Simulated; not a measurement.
## SiCl4: molecular dynamics (part 1 of 3)

The run: molecular dynamics of SiCl4. Method and program: RKS r2SCAN-D4/STO-3G.

It belongs to a series of runs on one base structure; here: dynamics from the start. Figures and captions count atoms from 1; the log counts them from 0 in places.

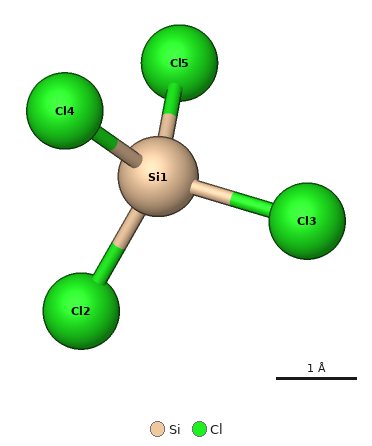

Fig. 1: The starting structure (ball-and-stick view, seen at a tilt; atoms are numbered from 1 in the order of the input). Bond lengths as drawn: Cl–Si 2.09 Å.

Input
```yaml
crystal:
  periodic: [false, false, false]
  atoms:
    - { symbol: Si, position_ang: [0.000478, 0.0, 0.000417] }
    - { symbol: Cl, position_ang: [0.000122, 0.0, 2.092491] }
    - { symbol: Cl, position_ang: [1.972996, 0.0, -0.696717] }
    - { symbol: Cl, position_ang: [-0.985698, 1.708107, -0.697045] }
    - { symbol: Cl, position_ang: [-0.985698, -1.708107, -0.697045] }
basis:
  gaussian: { orbitals: STO-3G }
hamiltonian:
  xc: r2scan
  dispersion: d4
md:
  timestep: 2.0
  n_steps: 250
  ensemble: nve
  temperature: 2000.0
  initial_velocities: maxwell_boltzmann
  seed: 48244
```

Command:
```bash
dft run input.yaml --threads 1 --pin off --max-ram 2048MiB --backend cpu --events-out ev --progress --plain --runs-dir out
```

Output
```
Engine: dft, aarch64-unknown-linux-gnu
Functional definition: r2SCAN
  parameter k0 = 0.174
  parameter k1 = 0.065
  parameter a1 = 4.9479
  exchange = r2scan_x(k0 = k0, k1 = k1, a1 = a1)
  correlation = r2scan_c
553 factors; integrals over basis functions are off by at most 5.8e-6 eV
mean field evaluation 1: about -57329.1096 eV, gradient 3.8e1 eV
mean field evaluation 2: about -57323.9367 eV, gradient 5.5e1 eV
mean field evaluation 4: about -57335.5128 eV, gradient 1.8e-1 eV
mean field evaluation 8: about -57335.5178 eV, gradient 5.9e-4 eV
mean field -57335.51780470 eV, -2107.0414159128 hartree, gradient 9.2e-6 eV, S^2 0.000000; 0 other end points of the search recorded, 0 dependent functions left out
the calculation of the forces begins
reference -57335.51780868 eV, -2107.0414160591 hartree; 41, 41 occupied and 4, 4 virtual orbitals, 553 factors
md step     0: t =     0.00 fs  T =  2000.0 K  F+E_penalty+E_count = -57335.57582839 eV  E_kin = 0.775560 eV  conserved = -57334.80026840 eV  (20 SCF iters)
these checks for a lower state are left out or cut short: starts, cluster_reference, orbital_swaps, neighbouring_geometries, increment
553 factors; integrals over basis functions are off by at most 6.3e-6 eV
mean field evaluation 16: about -57335.4904 eV, gradient 1.3e-5 eV
mean field -57335.49044475 eV, -2107.0404104534 hartree, gradient 6.9e-5 eV, S^2 0.000000; 0 other end points of the search recorded, 0 dependent functions left out
the calculation of the forces begins
reference -57335.49044873 eV, -2107.0404105997 hartree; 41, 41 occupied and 4, 4 virtual orbitals, 553 factors
md step     1: t =     2.00 fs  T =  1930.2 K  F+E_penalty+E_count = -57335.54844609 eV  E_kin = 0.748477 eV  conserved = -57334.79996903 eV  (19 SCF iters)
[... from here on the SCF iterations and repeated set-up lines of each step are left out, up to the last step ...]
md step     2: t =     4.00 fs  T =  1735.7 K  F+E_penalty+E_count = -57335.47197940 eV  E_kin = 0.673067 eV  conserved = -57334.79891251 eV  (19 SCF iters)
md step     3: t =     6.00 fs  T =  1461.2 K  F+E_penalty+E_count = -57335.36383220 eV  E_kin = 0.566633 eV  conserved = -57334.79719941 eV  (20 SCF iters)
md step     4: t =     8.00 fs  T =  1175.1 K  F+E_penalty+E_count = -57335.25099688 eV  E_kin = 0.455662 eV  conserved = -57334.79533532 eV  (21 SCF iters)
md step     5: t =    10.00 fs  T =   950.7 K  F+E_penalty+E_count = -57335.16262879 eV  E_kin = 0.368666 eV  conserved = -57334.79396286 eV  (21 SCF iters)
md step     6: t =    12.00 fs  T =   841.4 K  F+E_penalty+E_count = -57335.11993531 eV  E_kin = 0.326291 eV  conserved = -57334.79364415 eV  (21 SCF iters)
md step     7: t =    14.00 fs  T =   860.1 K  F+E_penalty+E_count = -57335.12795699 eV  E_kin = 0.333532 eV  conserved = -57334.79442485 eV  (21 SCF iters)
md step     8: t =    16.00 fs  T =   977.2 K  F+E_penalty+E_count = -57335.17476503 eV  E_kin = 0.378943 eV  conserved = -57334.79582222 eV  (19 SCF iters)
md step     9: t =    18.00 fs  T =  1137.9 K  F+E_penalty+E_count = -57335.23843947 eV  E_kin = 0.441237 eV  conserved = -57334.79720206 eV  (20 SCF iters)
md step    10: t =    20.00 fs  T =  1285.7 K  F+E_penalty+E_count = -57335.29667101 eV  E_kin = 0.498566 eV  conserved = -57334.79810480 eV  (20 SCF iters)
md step    11: t =    22.00 fs  T =  1380.5 K  F+E_penalty+E_count = -57335.33377967 eV  E_kin = 0.535321 eV  conserved = -57334.79845825 eV  (20 SCF iters)
md step    12: t =    24.00 fs  T =  1403.6 K  F+E_penalty+E_count = -57335.34263714 eV  E_kin = 0.544280 eV  conserved = -57334.79835714 eV  (20 SCF iters)
md step    13: t =    26.00 fs  T =  1354.3 K  F+E_penalty+E_count = -57335.32320110 eV  E_kin = 0.525181 eV  conserved = -57334.79802051 eV  (19 SCF iters)
md step    14: t =    28.00 fs  T =  1243.3 K  F+E_penalty+E_count = -57335.27972218 eV  E_kin = 0.482137 eV  conserved = -57334.79758530 eV  (21 SCF iters)
md step    15: t =    30.00 fs  T =  1086.6 K  F+E_penalty+E_count = -57335.21850054 eV  E_kin = 0.421370 eV  conserved = -57334.79713103 eV  (21 SCF iters)
md step    16: t =    32.00 fs  T =   902.7 K  F+E_penalty+E_count = -57335.14670290 eV  E_kin = 0.350058 eV  conserved = -57334.79664522 eV  (21 SCF iters)
md step    17: t =    34.00 fs  T =   712.2 K  F+E_penalty+E_count = -57335.07226439 eV  E_kin = 0.276158 eV  conserved = -57334.79610657 eV  (20 SCF iters)
md step    18: t =    36.00 fs  T =   537.8 K  F+E_penalty+E_count = -57335.00405332 eV  E_kin = 0.208535 eV  conserved = -57334.79551792 eV  (21 SCF iters)
md step    19: t =    38.00 fs  T =   404.1 K  F+E_penalty+E_count = -57334.95165919 eV  E_kin = 0.156710 eV  conserved = -57334.79494875 eV  (23 SCF iters)
md step    20: t =    40.00 fs  T =   334.3 K  F+E_penalty+E_count = -57334.92417546 eV  E_kin = 0.129633 eV  conserved = -57334.79454240 eV  (21 SCF iters)
md step    21: t =    42.00 fs  T =   344.2 K  F+E_penalty+E_count = -57334.92795666 eV  E_kin = 0.133489 eV  conserved = -57334.79446742 eV  (21 SCF iters)
md step    22: t =    44.00 fs  T =   436.5 K  F+E_penalty+E_count = -57334.96408978 eV  E_kin = 0.169271 eV  conserved = -57334.79481897 eV  (21 SCF iters)
md step    23: t =    46.00 fs  T =   596.5 K  F+E_penalty+E_count = -57335.02692102 eV  E_kin = 0.231323 eV  conserved = -57334.79559753 eV  (21 SCF iters)
md step    24: t =    48.00 fs  T =   793.5 K  F+E_penalty+E_count = -57335.10436544 eV  E_kin = 0.307710 eV  conserved = -57334.79665498 eV  (21 SCF iters)
md step    25: t =    50.00 fs  T =   986.0 K  F+E_penalty+E_count = -57335.18015385 eV  E_kin = 0.382370 eV  conserved = -57334.79778413 eV  (21 SCF iters)
md step    26: t =    52.00 fs  T =  1130.4 K  F+E_penalty+E_count = -57335.23711834 eV  E_kin = 0.438359 eV  conserved = -57334.79875956 eV  (20 SCF iters)
md step    27: t =    54.00 fs  T =  1189.9 K  F+E_penalty+E_count = -57335.26082011 eV  E_kin = 0.461430 eV  conserved = -57334.79939014 eV  (20 SCF iters)
md step    28: t =    56.00 fs  T =  1143.7 K  F+E_penalty+E_count = -57335.24291119 eV  E_kin = 0.443487 eV  conserved = -57334.79942375 eV  (20 SCF iters)
md step    29: t =    58.00 fs  T =   995.1 K  F+E_penalty+E_count = -57335.18459233 eV  E_kin = 0.385878 eV  conserved = -57334.79871473 eV  (20 SCF iters)
md step    30: t =    60.00 fs  T =   777.4 K  F+E_penalty+E_count = -57335.09874171 eV  E_kin = 0.301478 eV  conserved = -57334.79726352 eV  (19 SCF iters)
md step    31: t =    62.00 fs  T =   550.8 K  F+E_penalty+E_count = -57335.00908066 eV  E_kin = 0.213577 eV  conserved = -57334.79550317 eV  (20 SCF iters)
md step    32: t =    64.00 fs  T =   385.1 K  F+E_penalty+E_count = -57334.94348335 eV  E_kin = 0.149337 eV  conserved = -57334.79414635 eV  (21 SCF iters)
md step    33: t =    66.00 fs  T =   333.0 K  F+E_penalty+E_count = -57334.92299219 eV  E_kin = 0.129127 eV  conserved = -57334.79386534 eV  (21 SCF iters)
md step    34: t =    68.00 fs  T =   405.5 K  F+E_penalty+E_count = -57334.95202169 eV  E_kin = 0.157251 eV  conserved = -57334.79477039 eV  (21 SCF iters)
md step    35: t =    70.00 fs  T =   568.6 K  F+E_penalty+E_count = -57335.01679705 eV  E_kin = 0.220508 eV  conserved = -57334.79628945 eV  (21 SCF iters)
md step    36: t =    72.00 fs  T =   763.4 K  F+E_penalty+E_count = -57335.09367878 eV  E_kin = 0.296033 eV  conserved = -57334.79764558 eV  (19 SCF iters)
md step    37: t =    74.00 fs  T =   934.9 K  F+E_penalty+E_count = -57335.16086936 eV  E_kin = 0.362552 eV  conserved = -57334.79831716 eV  (20 SCF iters)
md step    38: t =    76.00 fs  T =  1052.3 K  F+E_penalty+E_count = -57335.20638531 eV  E_kin = 0.408071 eV  conserved = -57334.79831398 eV  (20 SCF iters)
md step    39: t =    78.00 fs  T =  1110.8 K  F+E_penalty+E_count = -57335.22865383 eV  E_kin = 0.430742 eV  conserved = -57334.79791210 eV  (20 SCF iters)
md step    40: t =    80.00 fs  T =  1121.0 K  F+E_penalty+E_count = -57335.23223682 eV  E_kin = 0.434716 eV  conserved = -57334.79752113 eV  (20 SCF iters)
md step    41: t =    82.00 fs  T =  1096.6 K  F+E_penalty+E_count = -57335.22249447 eV  E_kin = 0.425222 eV  conserved = -57334.79727211 eV  (20 SCF iters)
md step    42: t =    84.00 fs  T =  1046.6 K  F+E_penalty+E_count = -57335.20297676 eV  E_kin = 0.405832 eV  conserved = -57334.79714441 eV  (21 SCF iters)
md step    43: t =    86.00 fs  T =   976.7 K  F+E_penalty+E_count = -57335.17572963 eV  E_kin = 0.378748 eV  conserved = -57334.79698165 eV  (21 SCF iters)
md step    44: t =    88.00 fs  T =   893.9 K  F+E_penalty+E_count = -57335.14332117 eV  E_kin = 0.346641 eV  conserved = -57334.79668002 eV  (21 SCF iters)
md step    45: t =    90.00 fs  T =   809.7 K  F+E_penalty+E_count = -57335.11026079 eV  E_kin = 0.313985 eV  conserved = -57334.79627566 eV  (21 SCF iters)
md step    46: t =    92.00 fs  T =   739.1 K  F+E_penalty+E_count = -57335.08250472 eV  E_kin = 0.286609 eV  conserved = -57334.79589533 eV  (21 SCF iters)
md step    47: t =    94.00 fs  T =   696.0 K  F+E_penalty+E_count = -57335.06557257 eV  E_kin = 0.269894 eV  conserved = -57334.79567897 eV  (21 SCF iters)
md step    48: t =    96.00 fs  T =   688.1 K  F+E_penalty+E_count = -57335.06252364 eV  E_kin = 0.266843 eV  conserved = -57334.79568100 eV  (20 SCF iters)
md step    49: t =    98.00 fs  T =   714.9 K  F+E_penalty+E_count = -57335.07309748 eV  E_kin = 0.277235 eV  conserved = -57334.79586253 eV  (21 SCF iters)
md step    50: t =   100.00 fs  T =   768.8 K  F+E_penalty+E_count = -57335.09427235 eV  E_kin = 0.298132 eV  conserved = -57334.79614046 eV  (20 SCF iters)
md step    51: t =   102.00 fs  T =   838.3 K  F+E_penalty+E_count = -57335.12152148 eV  E_kin = 0.325083 eV  conserved = -57334.79643869 eV  (20 SCF iters)
md step    52: t =   104.00 fs  T =   911.0 K  F+E_penalty+E_count = -57335.14997874 eV  E_kin = 0.353260 eV  conserved = -57334.79671898 eV  (20 SCF iters)
md step    53: t =   106.00 fs  T =   975.1 K  F+E_penalty+E_count = -57335.17510164 eV  E_kin = 0.378133 eV  conserved = -57334.79696821 eV  (19 SCF iters)
md step    54: t =   108.00 fs  T =  1021.1 K  F+E_penalty+E_count = -57335.19308163 eV  E_kin = 0.395946 eV  conserved = -57334.79713612 eV  (19 SCF iters)
md step    55: t =   110.00 fs  T =  1042.7 K  F+E_penalty+E_count = -57335.20153034 eV  E_kin = 0.404350 eV  conserved = -57334.79718013 eV  (20 SCF iters)
md step    56: t =   112.00 fs  T =  1039.7 K  F+E_penalty+E_count = -57335.20022500 eV  E_kin = 0.403181 eV  conserved = -57334.79704425 eV  (20 SCF iters)
md step    57: t =   114.00 fs  T =  1018.8 K  F+E_penalty+E_count = -57335.19179225 eV  E_kin = 0.395058 eV  conserved = -57334.79673385 eV  (20 SCF iters)
md step    58: t =   116.00 fs  T =   993.1 K  F+E_penalty+E_count = -57335.18146781 eV  E_kin = 0.385110 eV  conserved = -57334.79635771 eV  (20 SCF iters)
md step    59: t =   118.00 fs  T =   978.3 K  F+E_penalty+E_count = -57335.17545001 eV  E_kin = 0.379366 eV  conserved = -57334.79608392 eV  (19 SCF iters)
md step    60: t =   120.00 fs  T =   985.8 K  F+E_penalty+E_count = -57335.17833828 eV  E_kin = 0.382275 eV  conserved = -57334.79606290 eV  (21 SCF iters)
md step    61: t =   122.00 fs  T =  1017.4 K  F+E_penalty+E_count = -57335.19088547 eV  E_kin = 0.394541 eV  conserved = -57334.79634413 eV  (21 SCF iters)
md step    62: t =   124.00 fs  T =  1064.5 K  F+E_penalty+E_count = -57335.20954031 eV  E_kin = 0.412804 eV  conserved = -57334.79673668 eV  (21 SCF iters)
md step    63: t =   126.00 fs  T =  1114.0 K  F+E_penalty+E_count = -57335.22899195 eV  E_kin = 0.431992 eV  conserved = -57334.79700000 eV  (21 SCF iters)
md step    64: t =   128.00 fs  T =  1158.0 K  F+E_penalty+E_count = -57335.24595758 eV  E_kin = 0.449043 eV  conserved = -57334.79691410 eV  (20 SCF iters)
md step    65: t =   130.00 fs  T =  1200.1 K  F+E_penalty+E_count = -57335.26194612 eV  E_kin = 0.465361 eV  conserved = -57334.79658470 eV  (20 SCF iters)
md step    66: t =   132.00 fs  T =  1252.2 K  F+E_penalty+E_count = -57335.28190154 eV  E_kin = 0.485569 eV  conserved = -57334.79633290 eV  (20 SCF iters)
md step    67: t =   134.00 fs  T =  1322.5 K  F+E_penalty+E_count = -57335.30935510 eV  E_kin = 0.512837 eV  conserved = -57334.79651831 eV  (20 SCF iters)
md step    68: t =   136.00 fs  T =  1403.3 K  F+E_penalty+E_count = -57335.34139342 eV  E_kin = 0.544163 eV  conserved = -57334.79723036 eV  (20 SCF iters)
md step    69: t =   138.00 fs  T =  1469.0 K  F+E_penalty+E_count = -57335.36774303 eV  E_kin = 0.569655 eV  conserved = -57334.79808760 eV  (20 SCF iters)
md step    70: t =   140.00 fs  T =  1489.3 K  F+E_penalty+E_count = -57335.37608536 eV  E_kin = 0.577503 eV  conserved = -57334.79858227 eV  (20 SCF iters)
md step    71: t =   142.00 fs  T =  1447.3 K  F+E_penalty+E_count = -57335.35958862 eV  E_kin = 0.561220 eV  conserved = -57334.79836877 eV  (20 SCF iters)
md step    72: t =   144.00 fs  T =  1352.3 K  F+E_penalty+E_count = -57335.32191177 eV  E_kin = 0.524411 eV  conserved = -57334.79750113 eV  (19 SCF iters)
md step    73: t =   146.00 fs  T =  1237.6 K  F+E_penalty+E_count = -57335.27631134 eV  E_kin = 0.479902 eV  conserved = -57334.79640976 eV  (20 SCF iters)
md step    74: t =   148.00 fs  T =  1144.6 K  F+E_penalty+E_count = -57335.23940164 eV  E_kin = 0.443834 eV  conserved = -57334.79556758 eV  (20 SCF iters)
md step    75: t =   150.00 fs  T =  1105.5 K  F+E_penalty+E_count = -57335.22398862 eV  E_kin = 0.428706 eV  conserved = -57334.79528282 eV  (21 SCF iters)
md step    76: t =   152.00 fs  T =  1131.5 K  F+E_penalty+E_count = -57335.23436227 eV  E_kin = 0.438769 eV  conserved = -57334.79559307 eV  (21 SCF iters)
md step    77: t =   154.00 fs  T =  1210.1 K  F+E_penalty+E_count = -57335.26558061 eV  E_kin = 0.469255 eV  conserved = -57334.79632569 eV  (20 SCF iters)
md step    78: t =   156.00 fs  T =  1312.0 K  F+E_penalty+E_count = -57335.30599616 eV  E_kin = 0.508780 eV  conserved = -57334.79721573 eV  (20 SCF iters)
md step    79: t =   158.00 fs  T =  1401.0 K  F+E_penalty+E_count = -57335.34131670 eV  E_kin = 0.543291 eV  conserved = -57334.79802563 eV  (19 SCF iters)
md step    80: t =   160.00 fs  T =  1444.6 K  F+E_penalty+E_count = -57335.35868115 eV  E_kin = 0.560186 eV  conserved = -57334.79849469 eV  (20 SCF iters)
md step    81: t =   162.00 fs  T =  1423.8 K  F+E_penalty+E_count = -57335.35055928 eV  E_kin = 0.552105 eV  conserved = -57334.79845384 eV  (20 SCF iters)
md step    82: t =   164.00 fs  T =  1339.4 K  F+E_penalty+E_count = -57335.31730894 eV  E_kin = 0.519398 eV  conserved = -57334.79791115 eV  (19 SCF iters)
md step    83: t =   166.00 fs  T =  1211.6 K  F+E_penalty+E_count = -57335.26693830 eV  E_kin = 0.469831 eV  conserved = -57334.79710723 eV  (20 SCF iters)
md step    84: t =   168.00 fs  T =  1070.8 K  F+E_penalty+E_count = -57335.21160847 eV  E_kin = 0.415244 eV  conserved = -57334.79636404 eV  (20 SCF iters)
md step    85: t =   170.00 fs  T =   945.5 K  F+E_penalty+E_count = -57335.16259552 eV  E_kin = 0.366630 eV  conserved = -57334.79596549 eV  (23 SCF iters)
md step    86: t =   172.00 fs  T =   851.4 K  F+E_penalty+E_count = -57335.12612374 eV  E_kin = 0.330161 eV  conserved = -57334.79596287 eV  (20 SCF iters)
md step    87: t =   174.00 fs  T =   789.9 K  F+E_penalty+E_count = -57335.10248879 eV  E_kin = 0.306308 eV  conserved = -57334.79618055 eV  (20 SCF iters)
md step    88: t =   176.00 fs  T =   753.2 K  F+E_penalty+E_count = -57335.08845821 eV  E_kin = 0.292072 eV  conserved = -57334.79638648 eV  (20 SCF iters)
md step    89: t =   178.00 fs  T =   732.9 K  F+E_penalty+E_count = -57335.08064015 eV  E_kin = 0.284190 eV  conserved = -57334.79645014 eV  (20 SCF iters)
md step    90: t =   180.00 fs  T =   724.5 K  F+E_penalty+E_count = -57335.07738662 eV  E_kin = 0.280954 eV  conserved = -57334.79643233 eV  (20 SCF iters)
md step    91: t =   182.00 fs  T =   726.6 K  F+E_penalty+E_count = -57335.07821504 eV  E_kin = 0.281769 eV  conserved = -57334.79644631 eV  (21 SCF iters)
md step    92: t =   184.00 fs  T =   736.2 K  F+E_penalty+E_count = -57335.08209007 eV  E_kin = 0.285469 eV  conserved = -57334.79662136 eV  (21 SCF iters)
md step    93: t =   186.00 fs  T =   745.3 K  F+E_penalty+E_count = -57335.08591925 eV  E_kin = 0.288997 eV  conserved = -57334.79692198 eV  (21 SCF iters)
md step    94: t =   188.00 fs  T =   741.7 K  F+E_penalty+E_count = -57335.08486021 eV  E_kin = 0.287611 eV  conserved = -57334.79724932 eV  (21 SCF iters)
md step    95: t =   190.00 fs  T =   713.1 K  F+E_penalty+E_count = -57335.07395217 eV  E_kin = 0.276512 eV  conserved = -57334.79744055 eV  (20 SCF iters)
md step    96: t =   192.00 fs  T =   652.8 K  F+E_penalty+E_count = -57335.05049840 eV  E_kin = 0.253125 eV  conserved = -57334.79737370 eV  (20 SCF iters)
md step    97: t =   194.00 fs  T =   564.8 K  F+E_penalty+E_count = -57335.01599697 eV  E_kin = 0.219013 eV  conserved = -57334.79698416 eV  (20 SCF iters)
md step    98: t =   196.00 fs  T =   465.9 K  F+E_penalty+E_count = -57334.97698360 eV  E_kin = 0.180661 eV  conserved = -57334.79632227 eV  (20 SCF iters)
md step    99: t =   198.00 fs  T =   383.1 K  F+E_penalty+E_count = -57334.94413124 eV  E_kin = 0.148565 eV  conserved = -57334.79556582 eV  (19 SCF iters)
md step   100: t =   200.00 fs  T =   346.8 K  F+E_penalty+E_count = -57334.92944611 eV  E_kin = 0.134480 eV  conserved = -57334.79496599 eV  (20 SCF iters)
md step   101: t =   202.00 fs  T =   380.4 K  F+E_penalty+E_count = -57334.94231565 eV  E_kin = 0.147528 eV  conserved = -57334.79478727 eV  (21 SCF iters)
md step   102: t =   204.00 fs  T =   490.9 K  F+E_penalty+E_count = -57334.98553424 eV  E_kin = 0.190349 eV  conserved = -57334.79518570 eV  (21 SCF iters)
md step   103: t =   206.00 fs  T =   662.5 K  F+E_penalty+E_count = -57335.05302891 eV  E_kin = 0.256906 eV  conserved = -57334.79612320 eV  (21 SCF iters)
md step   104: t =   208.00 fs  T =   859.0 K  F+E_penalty+E_count = -57335.13048525 eV  E_kin = 0.333098 eV  conserved = -57334.79738731 eV  (21 SCF iters)
md step   105: t =   210.00 fs  T =  1031.7 K  F+E_penalty+E_count = -57335.19871861 eV  E_kin = 0.400069 eV  conserved = -57334.79864913 eV  (21 SCF iters)
md step   106: t =   212.00 fs  T =  1133.5 K  F+E_penalty+E_count = -57335.23904855 eV  E_kin = 0.439556 eV  conserved = -57334.79949276 eV  (20 SCF iters)
md step   107: t =   214.00 fs  T =  1134.7 K  F+E_penalty+E_count = -57335.23959072 eV  E_kin = 0.440031 eV  conserved = -57334.79955956 eV  (20 SCF iters)
```

The r2SCAN-D4/STO-3G dynamics run behind this (5 atoms in its input) took 14 min of wall time on one thread of Arm Neoverse V1, with a peak memory of 0.11 GiB. The host was shared, so the time is rough. The program was a development build.
